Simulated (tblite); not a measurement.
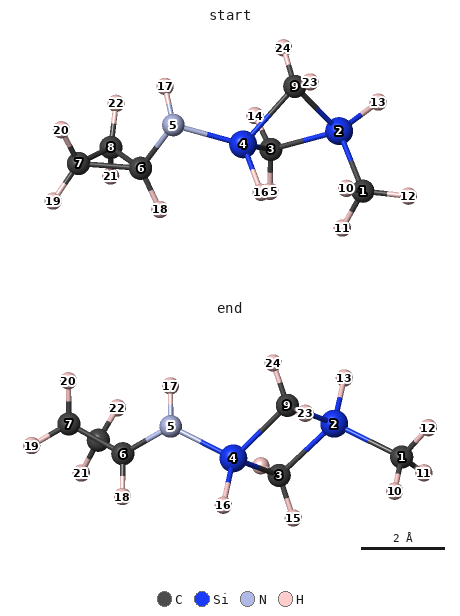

The structure of C₆H₁₅NSi₂ before (top) and after (bottom) a relaxation, at one scale.

Style: ball-and-stick. Shown face on.

These are results of GFN2-xTB geometry optimisation, gas phase in tblite, not measurements. 

What changed between the two?

Answer. The atom that moves furthest after the best rigid fit is H11 (2.44 Å). Largest moves by element: H 2.44 Å, C 1.21 Å, Si 0.57 Å, N 0.35 Å. Near-neighbour distances that change, for instance: C3–Si4 1.865 → 1.923 Å, N5–C6 1.471 → 1.420 Å, C1–Si2 1.848 → 1.895 Å, C1–H10 1.132 → 1.086 Å. Bond angles that change, for instance: Si4–N5–C6 106.7° → 123.7°, H23–C9–H24 117.2° → 106.5°, H14–C3–H15 117.1° → 106.4°. Among other motions, torsion angles change about C1–Si2 by about 50°, C3–Si4 by about 40°, Si4–C9 by about 35°. The energy falls by 1.402 eV in 172 geometry steps.

Timing: the GFN2-xTB geometry optimisation behind this (24 atoms in its input) took 3.4 s (wall time) on one thread of Arm Neoverse N1, with a peak memory of 0.18 GiB. The host was shared with other jobs, which can slow a run.
